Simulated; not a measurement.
# Layer-resolved density of states of B/Au(111)

The density of states of B/Au(111), projected onto the atoms of each layer (PBE, 6 × 6 k-points in the plane). Symbols along the top name the layers, the dashed line is the Fermi level. The brightest or darkest 1 % of values share one colour.

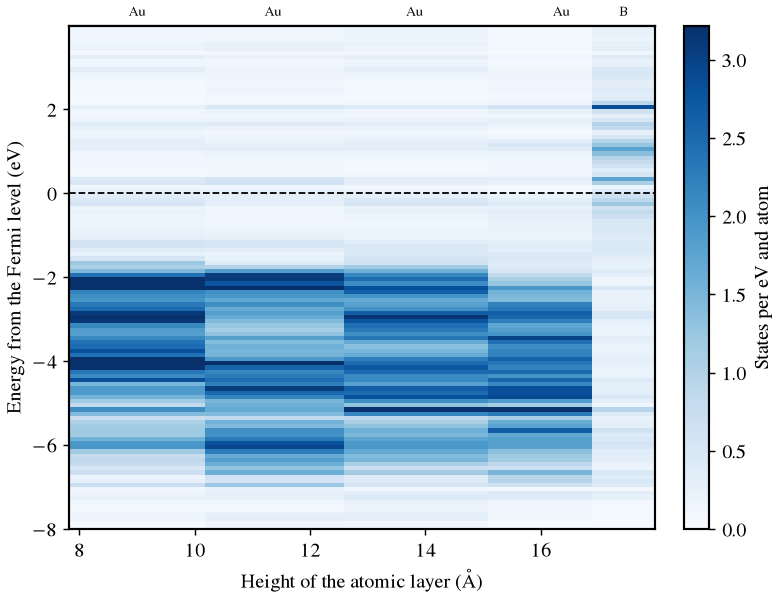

Within 1 eV of the Fermi level the B layer at 17.4 Å (one atom a cell, where full layers have four) has the most states, 0.75 per eV and atom, and the Au layers at 11.4, 13.8 and 16.4 Å the fewest, 0.21. There is one B atom to 28.8 Å² of surface. B sits on the upper face alone, in fcc hollows; whether it would rather sit elsewhere isn't told here. The lower face is bare. Spin–orbit coupling is left out.

Values given without a source come from calculations.

Measured cost: 2.7 min on 4 threads of Arm Neoverse V2, shared host (relaxation of atoms and DOS, PBE, BAu16, 17 atoms, k-mesh 6×6×1, cutoff 420 eV).
